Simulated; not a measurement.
**C₄H₉BrSi: density, localisation and related maps**

```json
{"atom": "C", "x (Å)": "-1.4262", "y (Å)": "-1.4062", "z (Å)": "0.9137"}
{"atom": "C", "x (Å)": "-1.4707", "y (Å)": "-1.0700", "z (Å)": "-0.3724"}
{"atom": "Si", "x (Å)": "-0.5407", "y (Å)": "0.3674", "z (Å)": "-1.0852"}
{"atom": "Br", "x (Å)": "-2.0371", "y (Å)": "1.9100", "z (Å)": "-1.7129"}
{"atom": "C", "x (Å)": "0.6601", "y (Å)": "1.1375", "z (Å)": "0.1185"}
{"atom": "C", "x (Å)": "1.8730", "y (Å)": "0.2560", "z (Å)": "0.4110"}
{"atom": "H", "x (Å)": "-1.9858", "y (Å)": "-2.2484", "z (Å)": "1.3109"}
{"atom": "H", "x (Å)": "-0.8314", "y (Å)": "-0.8516", "z (Å)": "1.6341"}
{"atom": "H", "x (Å)": "-2.0924", "y (Å)": "-1.6632", "z (Å)": "-1.0410"}
{"atom": "H", "x (Å)": "0.1559", "y (Å)": "-0.0444", "z (Å)": "-2.3315"}
{"atom": "H", "x (Å)": "0.1218", "y (Å)": "1.3880", "z (Å)": "1.0387"}
{"atom": "H", "x (Å)": "0.9754", "y (Å)": "2.0936", "z (Å)": "-0.3115"}
{"atom": "H", "x (Å)": "2.5630", "y (Å)": "0.7491", "z (Å)": "1.0998"}
{"atom": "H", "x (Å)": "2.4287", "y (Å)": "0.0289", "z (Å)": "-0.5023"}
{"atom": "H", "x (Å)": "1.5845", "y (Å)": "-0.6974", "z (Å)": "0.8594"}
```

Geometry: PBE0-D4/def2-TZVP.

Theory: RKS PBE0-D4/def2-TZVPP.

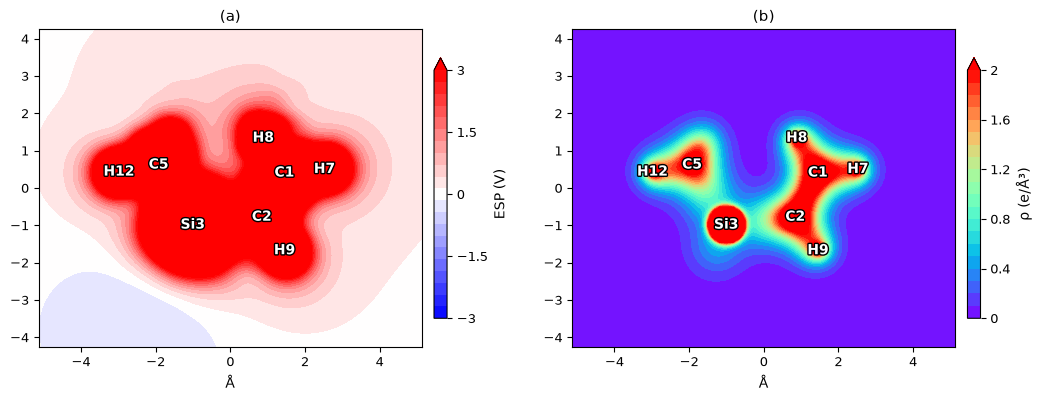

Figure 1. (a) electrostatic potential; (b) electron density on the plane of atoms H7, C1 and H8.

Interpret the plot.

- The section cuts through C, Si and H sites.
- C–C (1.33 Å): the density is about 2.4 e/Å³ at the midpoint.
- C–Si (1.85 Å): the density is about 1 e/Å³ at the midpoint.
- C–H (1.09 Å): ρ at the midpoint is about 2 e/Å³.
- In this plane, outside the dense part of the molecule, the potential is most negative (−0.4 V) near H10, which lies off the plane.

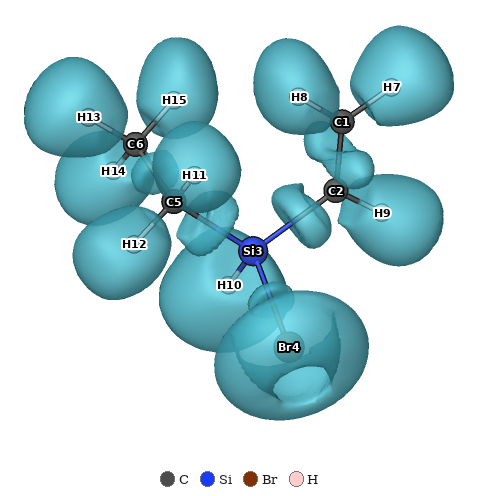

Figure 2. Isosurface of the electron localisation function at 0.8 (cyan), seen across its widest extent. Core shells and regions of very low density are left out.

Identify the bonds, lone pairs and shells in this picture.

At this value the surface marks out one region between bonded Br–Si atoms (shared pairs), two regions between bonded C–C atoms (shared pairs), two regions between bonded C–Si atoms (shared pairs), nine regions around hydrogen nuclei and one ring or bowl of non-bonding electrons around Br. Profiles from the grid: C–C (1.33 Å): the ELF peaks at about 0.95 between the atoms: a short, multiple covalent bond. C–Si (1.85 Å): the ELF peaks at about 0.95 between the atoms; localised, covalent bonding.

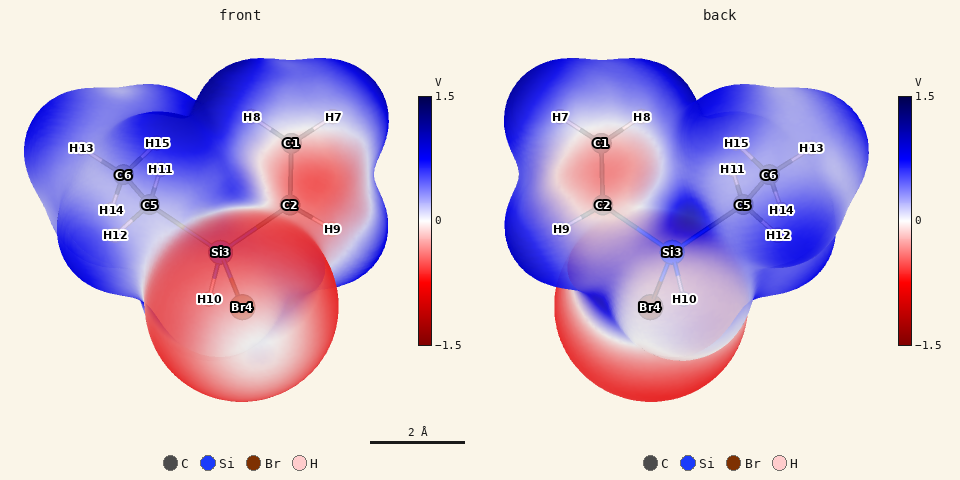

Figure 3. The electrostatic potential painted on the density surface at 0.002 e/bohr³, seen from the front and from behind; the colour scale runs from red (negative) to blue (positive).

Describe the electrostatic potential map.

The most negative region (about −0.7 V, or −16 kcal/mol for a unit charge) lies over Br4, the most positive (about +1.1 V, or +25 kcal/mol for a unit charge) over H8.

Time and hardware: the PBE0-D4/def2-TZVPP single point behind this (15 atoms in its input) needed 11 s of wall time on one NVIDIA H100 GPU, with 2 threads of AMD EPYC 7R13. The command was `dft run in.yaml --threads 2 --pin off --events-out ev --progress --plain --max-ram 32768MiB --backend cuda --devices 0, --max-vram 18GiB`. The host and GPU were shared, so the time is rough. The program was a development build.
